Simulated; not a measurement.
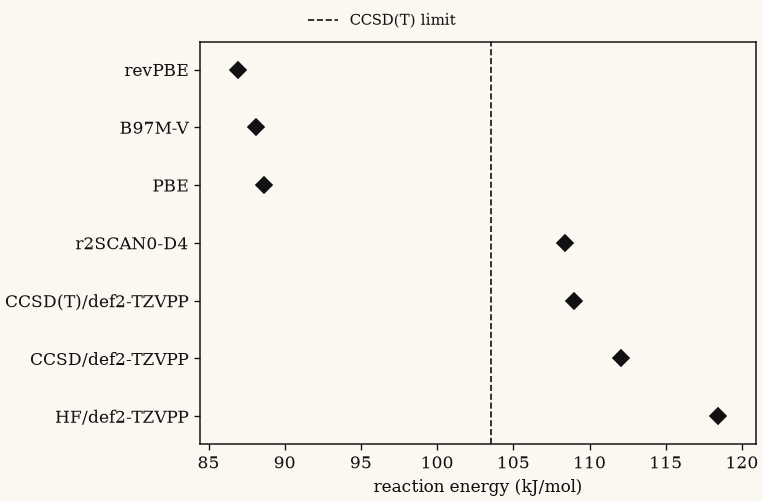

Electronic reaction energy of SiH₃TeOF (O[SiH](F)[TeH]) + CH₇OSbSi (C[O][SbH][SiH3]) → Si₂H₆TeO (O[SiH]([SiH3])[TeH]) + CH₄FOSb (C[O][SbH][F]) (SMILES in brackets) at several levels (functionals in def2-TZVPP unless a basis is named), isolated molecules at PBE0-D4 triple-zeta geometries, minima by their frequencies, no zero-point or thermal terms. The line is frozen-core CCSD(T) at the basis limit (MP2 extrapolated from triple and quadruple zeta, plus CCSD(T) less MP2 in a smaller set). No dispersion term is added to revPBE and PBE. The distance of CCSD(T)/def2-TZVPP and CCSD/def2-TZVPP to the limit includes basis error. Core potentials past Kr. The limit lies 5.5 kJ/mol from CCSD(T)/def2-TZVPP, so the line itself is uncertain by a part of that.

> What do zero-point energy and temperature add?

Zero-point change −1.3 kJ/mol; at 298.15 K and 1 bar the CCSD(T) limit plus thermal terms gives an enthalpy of reaction of 102.3 and a free energy of 103.6 kJ/mol (harmonic PBE0-D4 modes, ideal gas).

> Give the values.

```
             level  kJ/mol  less CCSD(T) limit
            revPBE    87.0               −16.5
            B97M-V    88.1               −15.4
               PBE    88.6               −14.9
        r2SCAN0-D4   108.4                 4.9
CCSD(T)/def2-TZVPP   109.0                 5.5
   CCSD/def2-TZVPP   112.0                 8.5
     HF/def2-TZVPP   118.4                14.9
     CCSD(T) limit   103.5                 0.0
```

Caveats: outer-core shells are correlated without core-valence functions, which makes the correlated values less sure; spin-orbit coupling is left out, and with Sb and Te it can shift these values; one conformer of each flexible molecule.
